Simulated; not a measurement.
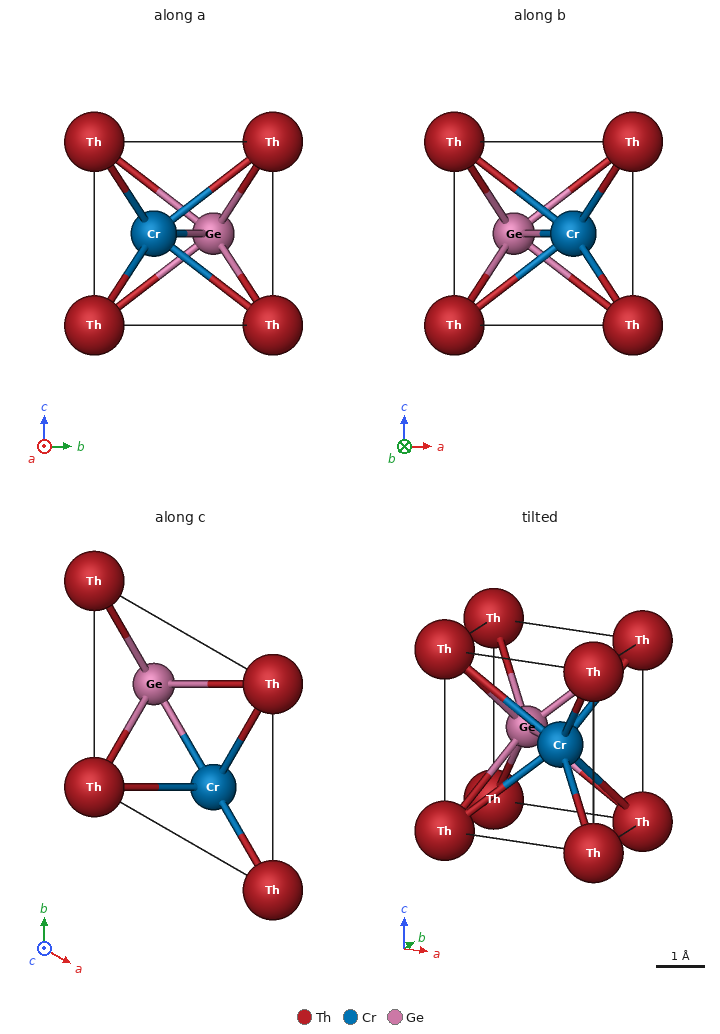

Ball-and-stick drawing of the structure, looking along the a axis, along the b axis, along the c axis and slightly off an axis. The wireframe shows the conventional unit cell.

Lattice parameters: a = 4.372 Å, b = 4.372 Å, c = 3.893 Å, α = 90.00°, β = 90.00°, γ = 120.00°.

> Set out the cell and atoms as a table of Wyckoff sites.

Space group P-6m2 (No. 187).
| atom | site | x | y | z |
| --- | --- | --- | --- | --- |
| Th | 1a | 0.0000 | 0.0000 | 0.0000 |
| Cr | 1f | 0.6667 | 0.3333 | 0.5000 |
| Ge | 1d | 0.3333 | 0.6667 | 0.5000 |

The initial geometry was a structure type filled with these elements by a generator (whether the compound takes this form wasn't checked). It was relaxed at fixed volume with the program, DFT PBEsol, scalar-relativistic, plane waves, PAW.

Cost: a run of the PBEsol fixed-volume relaxation behind this (3 atoms in its input) needed 17 s (wall time) on 4 threads (processor not recorded). The program was a development build.
